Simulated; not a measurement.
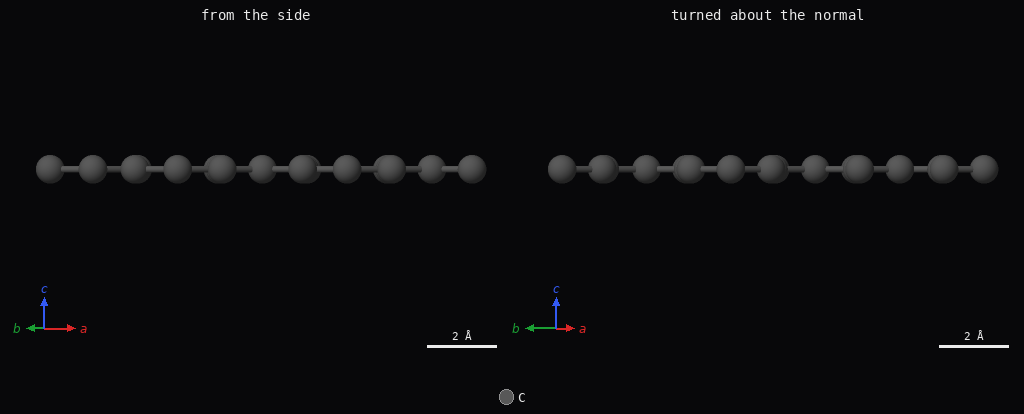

A ball-and-stick picture of a periodic sheet, seen from the side and turned about the normal. The surface normal points up in side views; the vacuum is left out. 2×2 cells are drawn in the plane, with atoms at the edges repeated.

The cell holds 7 C.

> What height do the atoms span?

About 0.0 Å from the lowest to the highest atom.

> How do the atoms link up?

C takes three kinds of site: three a cell with three C in a distorted trigonal planar arrangement at about 1.4 Å; three a cell with two C in a bent arrangement at about 1.4 Å; one a cell with three C in a trigonal planar arrangement at about 1.4 Å. The contacts within bonding distance build C layers parallel to the surface.

The structure was taken from a structure type filled with this element by a generator (whether the element takes this form wasn't checked). This is the structure after a relaxation with DFT PBE, scalar-relativistic, plane waves, PAW.

The PBE cell relaxation behind this (7 atoms in its input) took 3.1 min on one thread of Intel Xeon at 2.5 GHz (Skylake/Cascade Lake), with a peak memory of 0.64 GiB. The host was shared, and the program was a development build.
